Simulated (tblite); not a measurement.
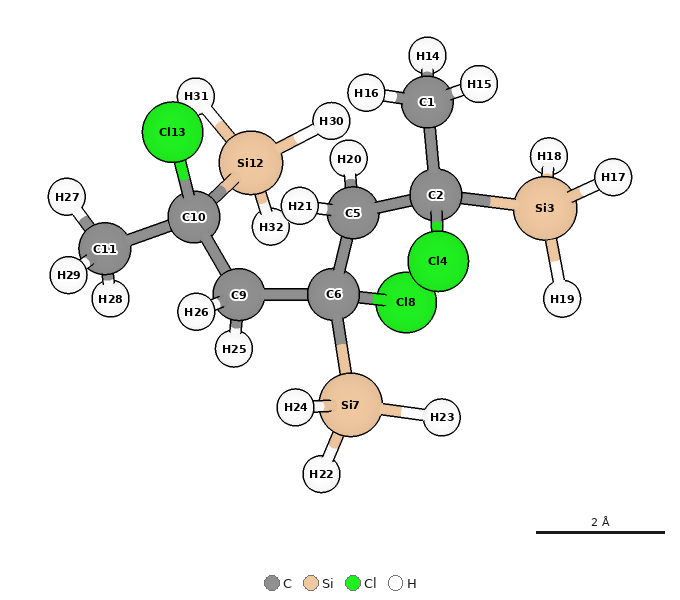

Fig. 1: The starting structure (ball-and-stick view, seen at a tilt; atoms are numbered from 1 in the order of the input). Bond lengths as drawn: C–C 1.55 to 1.58 Å, C–Cl 1.81 to 1.82 Å, C–H 1.09 to 1.11 Å, C–Si 1.90 to 1.97 Å and H–Si 1.48 to 1.49 Å.

Geometry relaxation of C₇H₁₉Cl₃Si₃ (part 1 of 2)

C₇H₁₉Cl₃Si₃, SMILES C[C@@]([SiH3])(Cl)CC([SiH3])(Cl)C[C@](C)([SiH3])Cl, computed with GFN2-xTB geometry optimisation, gas phase (tblite 0.8.0).

**Output**
```
step      E/eV     max force
  0   -1184.33021    1.128
  1   -1184.43082    0.468
  2   -1184.49696    0.415
  3   -1184.52980    0.479
  4   -1184.58854    0.442
  5   -1184.62876    0.410
  6   -1184.66587    0.381
  7   -1184.69932    0.468
  8   -1184.73530    0.412
  9   -1184.76306    0.275
 10   -1184.78315    0.249
 11   -1184.79689    0.193
 12   -1184.80651    0.201
 13   -1184.81437    0.196
 14   -1184.82160    0.182
 15   -1184.82783    0.191
 16   -1184.83307    0.135
 17   -1184.83793    0.136
 18   -1184.84269    0.135
 19   -1184.84703    0.137
 20   -1184.85079    0.097
 21   -1184.85450    0.117
 22   -1184.85909    0.134
 23   -1184.86457    0.173
 24   -1184.86917    0.141
 25   -1184.87180    0.085
 26   -1184.87346    0.081
 27   -1184.87540    0.109
 28   -1184.87822    0.149
 29   -1184.88155    0.144
 30   -1184.88458    0.102
 31   -1184.88703    0.095
 32   -1184.88928    0.101
 33   -1184.89156    0.099
 34   -1184.89368    0.106
 35   -1184.89553    0.109
 36   -1184.89725    0.087
 37   -1184.89893    0.078
 38   -1184.90035    0.064
 39   -1184.90140    0.058
 40   -1184.90233    0.060
 41   -1184.90348    0.081
 42   -1184.90498    0.083
 43   -1184.90670    0.075
 44   -1184.90832    0.080
 45   -1184.90972    0.065
 46   -1184.91106    0.074
 47   -1184.91241    0.072
 48   -1184.91375    0.064
 49   -1184.91499    0.067
 50   -1184.91606    0.065
 51   -1184.91697    0.061
 52   -1184.91774    0.060
 53   -1184.91841    0.061
 54   -1184.91900    0.049
 55   -1184.91947    0.046
 56   -1184.91982    0.036
 57   -1184.91982    0.036
 58   -1184.91997    0.032
 59   -1184.92038    0.030
 60   -1184.92049    0.030
 61   -1184.92081    0.028
 62   -1184.92098    0.032
 63   -1184.92122    0.034
 64   -1184.92146    0.029
 65   -1184.92173    0.038
 66   -1184.92198    0.041
 67   -1184.92220    0.038
 68   -1184.92242    0.035
 69   -1184.92268    0.030
 70   -1184.92295    0.029
 71   -1184.92319    0.026
 72   -1184.92340    0.028
 73   -1184.92360    0.030
 74   -1184.92382    0.031
 75   -1184.92407    0.031
 76   -1184.92434    0.033
 77   -1184.92460    0.031
 78   -1184.92484    0.029
 79   -1184.92506    0.030
 80   -1184.92528    0.031
 81   -1184.92550    0.033
 82   -1184.92570    0.027
 83   -1184.92590    0.032
 84   -1184.92610    0.032
 85   -1184.92629    0.034
 86   -1184.92644    0.025
 87   -1184.92656    0.023
 88   -1184.92668    0.026
 89   -1184.92682    0.026
 90   -1184.92698    0.031
 91   -1184.92713    0.025
 92   -1184.92726    0.021
 93   -1184.92739    0.027
 94   -1184.92755    0.029
 95   -1184.92772    0.030
 96   -1184.92787    0.026
 97   -1184.92800    0.022
 98   -1184.92810    0.018
 99   -1184.92821    0.019
100   -1184.92831    0.021
101   -1184.92840    0.021
102   -1184.92848    0.021
103   -1184.92855    0.017
104   -1184.92862    0.015
105   -1184.92869    0.018
106   -1184.92877    0.020
107   -1184.92883    0.014
108   -1184.92888    0.011
109   -1184.92891    0.012
110   -1184.92895    0.015
111   -1184.92899    0.015
112   -1184.92903    0.012
113   -1184.92907    0.014
114   -1184.92912    0.018
115   -1184.92917    0.017
116   -1184.92922    0.011
117   -1184.92926    0.011
118   -1184.92929    0.012
119   -1184.92932    0.014
120   -1184.92935    0.010
121   -1184.92937    0.010
122   -1184.92939    0.007
123   -1184.92940    0.007
124   -1184.92941    0.006
125   -1184.92943    0.008
126   -1184.92944    0.009
127   -1184.92946    0.008
128   -1184.92947    0.008
129   -1184.92948    0.007
130   -1184.92949    0.006
131   -1184.92950    0.007
132   -1184.92951    0.005
133   -1184.92952    0.004
```

**Trajectory as extended XYZ (Å, eV, eV/Å), 12 frames, from step=0 to step=133**
```
32
Properties=species:S:1:pos:R:3:forces:R:3 step=0 energy=-1184.33021
C     2.6268    1.1398    1.8938   -0.6630  -0.0510   0.0010
C     2.3907    0.3063    0.5951   -0.6060  -0.0140   0.9510
Si    3.2519    1.1615   -0.8611    0.0240   0.4950  -0.9920
Cl    3.3335   -1.2190    0.8654   -0.2640  -0.0690  -0.2000
C     0.8576   -0.0028    0.5400   -0.2030   0.1810  -0.3630
C     0.0823   -0.7149   -0.6259    0.0330  -0.4040   0.6150
Si    0.8479   -2.4191   -1.2537    0.2230  -0.0480   0.3030
Cl    0.1135    0.2896   -2.1351   -0.0350   0.1110   0.4340
C    -1.4256   -1.0082   -0.2491    0.1710   0.2400   0.3440
C    -2.4153    0.0312    0.3977    0.0130  -0.8840  -0.2600
C    -3.8013   -0.6615    0.4865    0.2350   0.1270   0.1520
Si   -2.6062    1.7385   -0.4246    0.3490   0.8240  -0.5620
Cl   -1.9350    0.3783    2.1201    0.0040  -0.1000  -0.2850
H     2.1216    2.1157    1.8225    0.1030  -0.3460  -0.1160
H     3.6778    1.3462    2.0881   -0.0200  -0.2230  -0.2170
H     2.2139    0.6326    2.7905    0.2130   0.1350  -0.5710
H     4.6498    1.5125   -0.5203   -0.3360  -0.1780   0.0700
H     2.5320    2.4299   -1.1668    0.1510  -0.3590   0.1590
H     3.2491    0.3064   -2.0681    0.0080   0.1250   0.3720
H     0.3778    0.9767    0.6631    0.0800  -0.0320  -0.0470
H     0.6274   -0.5660    1.4488   -0.0300  -0.1500  -0.0980
H    -0.0722   -3.0131   -2.2565    0.1890   0.2770   0.2430
H     2.1908   -2.2107   -1.8485   -0.5060   0.0200   0.1860
H     0.9177   -3.3624   -0.0975   -0.0280   0.3690  -0.3420
H    -1.9199   -1.3694   -1.1626    0.1630   0.2960   0.1050
H    -1.4353   -1.8746    0.4343    0.2650   0.2230  -0.0840
H    -4.5380   -0.0320    1.0042    0.3640  -0.0980  -0.1340
H    -4.1995   -0.8822   -0.5046    0.1670   0.1050   0.0080
H    -3.7327   -1.6076    1.0333    0.0570   0.1540  -0.0490
H    -1.3274    2.5087   -0.3514   -0.4630  -0.3520   0.0340
H    -3.6575    2.5294    0.2557    0.2250  -0.3020  -0.0320
H    -3.0116    1.5718   -1.8429    0.1180  -0.0720   0.3760
32
Properties=species:S:1:pos:R:3:forces:R:3 step=12 energy=-1184.80651
C     2.5727    1.1029    1.8320    0.0310  -0.0310  -0.0090
C     2.2727    0.3004    0.5755    0.0310  -0.0420  -0.0910
Si    3.1280    1.1622   -0.9225   -0.0770  -0.1130   0.1060
Cl    3.1328   -1.2868    0.7281   -0.0890   0.0530  -0.0040
C     0.7762    0.0228    0.5968    0.0620   0.0240  -0.0040
C     0.0996   -0.7036   -0.5475    0.0140   0.1130  -0.0230
Si    0.8866   -2.3671   -1.1540   -0.0300   0.1630  -0.0280
Cl    0.1213    0.4154   -1.9768    0.0060  -0.1370   0.1470
C    -1.3623   -1.0203   -0.2199   -0.0050   0.0210  -0.0170
C    -2.3337    0.0072    0.3620    0.0470   0.0430   0.0080
C    -3.7060   -0.6508    0.4526    0.0300   0.0170   0.0160
Si   -2.5206    1.7226   -0.4901    0.0290  -0.0930   0.0800
Cl   -1.8906    0.3981    2.0871   -0.0610  -0.0490  -0.1540
H     2.0938    2.0767    1.7583    0.0400   0.0510  -0.0050
H     3.6408    1.2480    1.9498    0.0630   0.0060   0.0960
H     2.1763    0.6004    2.7112    0.0640  -0.0210   0.1100
H     4.4957    1.4211   -0.4537   -0.0390  -0.0010  -0.0070
H     2.4707    2.4414   -1.1635   -0.0770   0.0000  -0.0660
H     3.2141    0.2522   -2.0516   -0.0900   0.0060  -0.0780
H     0.2994    1.0005    0.7107   -0.0250  -0.0280   0.0410
H     0.5733   -0.5570    1.5049   -0.0560   0.0170  -0.0400
H    -0.0690   -2.8514   -2.1616    0.0160  -0.0090   0.0570
H     2.1444   -2.1167   -1.8288    0.0710  -0.0120  -0.0390
H     0.9265   -3.3157   -0.0421    0.0380   0.0710  -0.0270
H    -1.8127   -1.3472   -1.1601   -0.1160  -0.0840   0.0420
H    -1.3519   -1.8775    0.4632    0.0110  -0.0300  -0.0410
H    -4.3916    0.0133    0.9712   -0.0950  -0.0490   0.0100
H    -4.1057   -0.8564   -0.5391    0.0540   0.0480  -0.0120
H    -3.6519   -1.5915    0.9990   -0.0170  -0.0160   0.0350
H    -1.2949    2.4851   -0.3344    0.0850   0.0780  -0.0450
H    -3.5793    2.3855    0.2767    0.0000   0.0140  -0.0290
H    -2.9699    1.5175   -1.8631    0.0880  -0.0100  -0.0280
32
Properties=species:S:1:pos:R:3:forces:R:3 step=24 energy=-1184.86917
C     2.6053    1.0828    1.8551    0.0010   0.0230   0.0280
C     2.2447    0.2931    0.5996    0.0300   0.0110   0.1320
Si    3.0344    1.1333   -0.9361   -0.0130   0.0550  -0.0710
Cl    3.0574   -1.3115    0.7283    0.0530   0.0010  -0.0130
C     0.7492    0.0394    0.6315    0.0180   0.0220   0.0060
C     0.0935   -0.6776   -0.5309    0.0000   0.0080   0.0620
Si    0.9279   -2.3043   -1.1592    0.0010   0.0410   0.0630
Cl    0.0934    0.4384   -1.9421   -0.0160  -0.0090   0.0300
C    -1.3588   -1.0296   -0.2003    0.0230  -0.0260  -0.0330
C    -2.3261    0.0061    0.3713   -0.0140  -0.1390  -0.0220
C    -3.7036   -0.6516    0.4347   -0.0180  -0.0020   0.0100
Si   -2.4527    1.7132   -0.5012    0.0410  -0.0110  -0.0230
Cl   -1.9070    0.3805    2.0953   -0.0700   0.0050  -0.0050
H     2.1625    2.0774    1.7950    0.0400  -0.0360  -0.0150
H     3.6831    1.1949    1.9553   -0.0360  -0.0310  -0.0080
H     2.2232    0.6009    2.7579    0.0350  -0.0210  -0.0950
H     4.4056    1.3930   -0.4847    0.0060   0.0210  -0.0470
H     2.3569    2.3950   -1.2238   -0.0250   0.0010   0.0530
H     3.0807    0.2586   -2.0979   -0.0200  -0.0370   0.0260
H     0.2811    1.0202    0.7573   -0.0220  -0.0410   0.0120
H     0.5258   -0.5555    1.5255    0.0260   0.0610  -0.0130
H    -0.0532   -2.8143   -2.1203   -0.0470  -0.0410  -0.0580
H     2.1673   -2.0845   -1.8829   -0.0060   0.0410   0.0030
H     0.9997   -3.2324   -0.0373    0.0190  -0.0540   0.0040
H    -1.8221   -1.3777   -1.1272   -0.0230  -0.0370   0.0000
H    -1.3261   -1.8876    0.4840   -0.0190   0.0650  -0.0160
H    -4.4144   -0.0064    0.9462    0.0030   0.0070  -0.0150
H    -4.0818   -0.8519   -0.5672    0.0530   0.0540   0.0030
H    -3.6566   -1.5993    0.9743    0.0090   0.0430  -0.0050
H    -1.2473    2.5183   -0.3649    0.0380  -0.0090   0.0550
H    -3.5321    2.3775    0.2276   -0.0580   0.0520  -0.0070
H    -2.8254    1.4933   -1.8928   -0.0090  -0.0180  -0.0430
32
Properties=species:S:1:pos:R:3:forces:R:3 step=36 energy=-1184.89725
C     2.6474    1.0674    1.8628    0.0010   0.0180   0.0230
C     2.2464    0.3000    0.6116    0.0590   0.0020  -0.0400
Si    2.9681    1.1462   -0.9568    0.0040   0.0040   0.0160
Cl    3.0784   -1.2943    0.7092    0.0110  -0.0800  -0.0330
C     0.7499    0.0442    0.6670    0.0520   0.0120   0.0190
C     0.0883   -0.6812   -0.4883    0.0520  -0.0150   0.0020
Si    0.9331   -2.2897   -1.1448    0.0040  -0.0550  -0.0260
Cl    0.0691    0.4369   -1.8979   -0.0100  -0.0310   0.0170
C    -1.3595   -1.0452   -0.1702    0.0020  -0.0070  -0.0010
C    -2.3353   -0.0020    0.3654   -0.0080   0.0470  -0.0070
C    -3.7182   -0.6392    0.3962   -0.0160  -0.0200   0.0110
Si   -2.4138    1.7030   -0.5224   -0.0200   0.0110   0.0050
Cl   -1.9633    0.3768    2.0994    0.0050   0.0160  -0.0080
H     2.2390    2.0738    1.8271   -0.0360   0.0600  -0.0210
H     3.7277    1.1426    1.9535    0.0240  -0.0160  -0.0490
H     2.2655    0.5759    2.7554   -0.0150  -0.0250   0.0670
H     4.3617    1.4305   -0.5973   -0.0180   0.0210   0.0080
H     2.2477    2.3939   -1.1856   -0.0030   0.0320  -0.0120
H     2.9722    0.2286   -2.0855    0.0110   0.0440  -0.0220
H     0.2808    1.0236    0.7880   -0.0180   0.0090   0.0240
H     0.5370   -0.5324    1.5733   -0.0050  -0.0300  -0.0020
H    -0.0472   -2.8195   -2.1070    0.0110   0.0270   0.0360
H     2.1451   -2.0072   -1.8938   -0.0100  -0.0100  -0.0010
H     1.0635   -3.2523   -0.0566   -0.0070  -0.0030   0.0020
H    -1.8077   -1.4206   -1.0935   -0.0260  -0.0080  -0.0210
H    -1.3297   -1.8875    0.5291   -0.0040   0.0020   0.0590
H    -4.4305    0.0091    0.8994   -0.0270   0.0380  -0.0340
H    -4.0722   -0.8303   -0.6147    0.0020   0.0340  -0.0190
H    -3.6863   -1.5851    0.9347   -0.0320  -0.0620   0.0160
H    -1.2080    2.4892   -0.2927   -0.0030   0.0030   0.0040
H    -3.5250    2.4033    0.1316    0.0050  -0.0330  -0.0110
H    -2.7394    1.4728   -1.9263    0.0170   0.0150   0.0010
32
Properties=species:S:1:pos:R:3:forces:R:3 step=48 energy=-1184.91375
C     2.6862    1.0485    1.8556    0.0110   0.0350   0.0210
C     2.2610    0.2893    0.6067   -0.0200  -0.0330   0.0510
Si    2.9238    1.1868   -0.9625   -0.0150  -0.0080   0.0020
Cl    3.0954   -1.3083    0.6592    0.0270   0.0010  -0.0180
C     0.7679    0.0213    0.7028   -0.0420  -0.0080  -0.0290
C     0.0923   -0.7070   -0.4425   -0.0440  -0.0010  -0.0370
Si    0.9380   -2.3056   -1.1226   -0.0090  -0.0040  -0.0140
Cl    0.0567    0.4006   -1.8598    0.0200  -0.0040   0.0410
C    -1.3593   -1.0647   -0.1237   -0.0170   0.0030   0.0260
C    -2.3456   -0.0036    0.3600    0.0090   0.0130   0.0290
C    -3.7401   -0.6194    0.3542    0.0180  -0.0040   0.0000
Si   -2.3936    1.6950   -0.5396    0.0150   0.0270  -0.0150
Cl   -2.0037    0.4112    2.0939   -0.0130  -0.0240  -0.0320
H     2.2797    2.0566    1.8176   -0.0070   0.0450   0.0190
H     3.7681    1.1183    1.9216    0.0410   0.0060  -0.0280
H     2.3218    0.5683    2.7640   -0.0110  -0.0380  -0.0360
H     4.3155    1.5066   -0.6360    0.0290   0.0140   0.0440
H     2.1791    2.4253   -1.1596   -0.0340   0.0240   0.0190
H     2.9317    0.3068   -2.1178    0.0110  -0.0190  -0.0400
H     0.2900    0.9946    0.8397   -0.0090   0.0070   0.0210
H     0.5755   -0.5649    1.6094    0.0270   0.0050  -0.0220
H    -0.0640   -2.8083   -2.0722   -0.0280  -0.0370  -0.0070
H     2.1184   -1.9957   -1.9094    0.0210  -0.0140   0.0020
H     1.0938   -3.2936   -0.0611   -0.0030   0.0120   0.0060
H    -1.7974   -1.4769   -1.0379    0.0030  -0.0050   0.0340
H    -1.3372   -1.8736    0.6148    0.0100  -0.0160   0.0070
H    -4.4578    0.0450    0.8310    0.0120   0.0140  -0.0520
H    -4.0536   -0.7943   -0.6735   -0.0390   0.0060   0.0140
H    -3.7589   -1.5694    0.8885    0.0400  -0.0110  -0.0010
H    -1.2001    2.4768   -0.2384   -0.0120   0.0120  -0.0130
H    -3.5426    2.3752    0.0686    0.0140   0.0010  -0.0080
H    -2.6564    1.4906   -1.9606   -0.0030   0.0030   0.0190
```

The GFN2-xTB geometry optimisation behind this (32 atoms in its input) took 5.2 s of wall time on one thread of Arm Neoverse N1. The host was shared with other jobs, which can slow a run.
